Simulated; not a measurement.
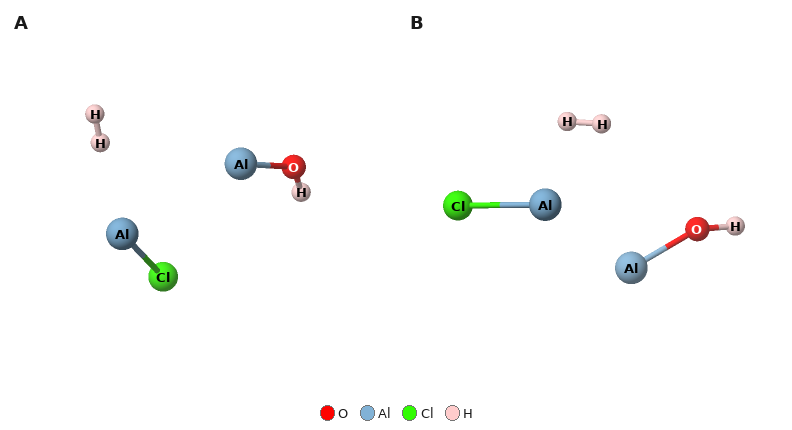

2 stationary structures of one formula. Geometries: PBE0-D4/def2-TZVP. Electronic energies: B3LYP-D4/def2-TZVPP, without zero-point energy. No frequency run is at hand to confirm each as a minimum.

### Rank them by energy, lowest first.

A is lowest (C1); B lies 0.4 kJ/mol above it (C1).

Give E(B) − E(A) in kJ/mol at these levels too: r2SCAN-D4/def2-TZVPP; B3LYP-D4/def2-TZVPP; RHF-CCSD(T) (frozen core)/def2-TZVPP; PBE0-D4/def2-TZVP; ωB97M-V/def2-TZVPP; PBE-D4/def2-TZVPP; PBE0-D4/def2-TZVPP.

```json
{"level": "r2SCAN-D4/def2-TZVPP", "E(B) − E(A) (kJ/mol)": "−3.3"}
{"level": "B3LYP-D4/def2-TZVPP", "E(B) − E(A) (kJ/mol)": "+0.4"}
{"level": "RHF-CCSD(T) (frozen core)/def2-TZVPP", "E(B) − E(A) (kJ/mol)": "+1.8"}
{"level": "PBE0-D4/def2-TZVP", "E(B) − E(A) (kJ/mol)": "+1.5"}
{"level": "ωB97M-V/def2-TZVPP", "E(B) − E(A) (kJ/mol)": "+6.6"}
{"level": "PBE-D4/def2-TZVPP", "E(B) − E(A) (kJ/mol)": "+0.2"}
{"level": "PBE0-D4/def2-TZVPP", "E(B) − E(A) (kJ/mol)": "+1.3"}
```

Cost: 14 timed runs behind this (inputs of 7 atoms) took 2.2 s to 4.4 min of wall time each (median 4.7 s), on 2 threads of Arm Neoverse V2. The hosts were shared with other jobs. The program was a development build.
